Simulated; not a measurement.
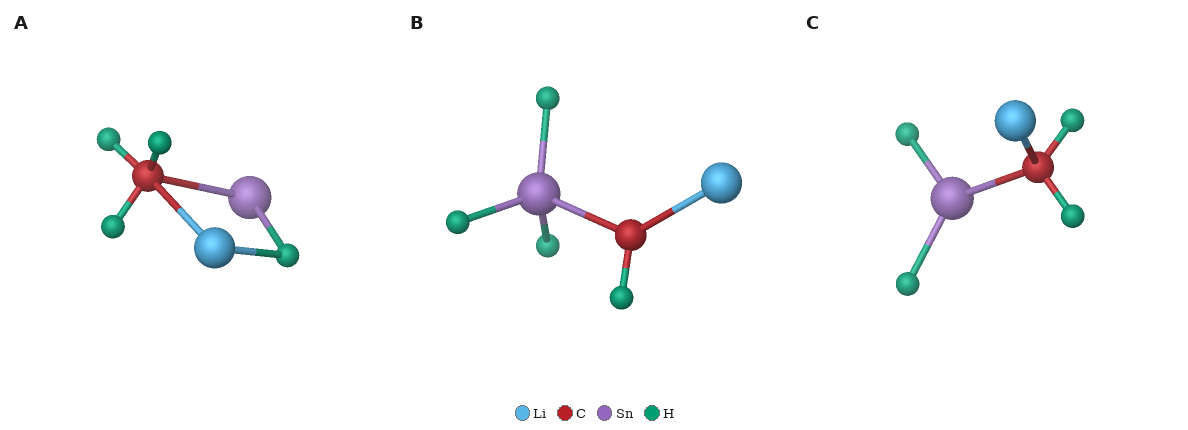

3 stationary structures of one formula. Charge +1, singlet. Geometries: PBE-D4/def2-SVP. Electronic energies: PBE-D4/def2-SVP, without zero-point energy. No frequency run is at hand to confirm each as a minimum. Each is one conformer, not always the lowest.

Question: Which is lowest in energy, and by how much?

Answer: A is lowest (Cs); C lies 1.397 eV above it (Cs), B lies 4.349 eV above it (Cs).

Cost: 3 timed runs behind this (inputs of 7 atoms) took 8.5 to 45 s of wall time each, on 2 threads of Arm Neoverse V1. The hosts were shared, and the program was a development build.
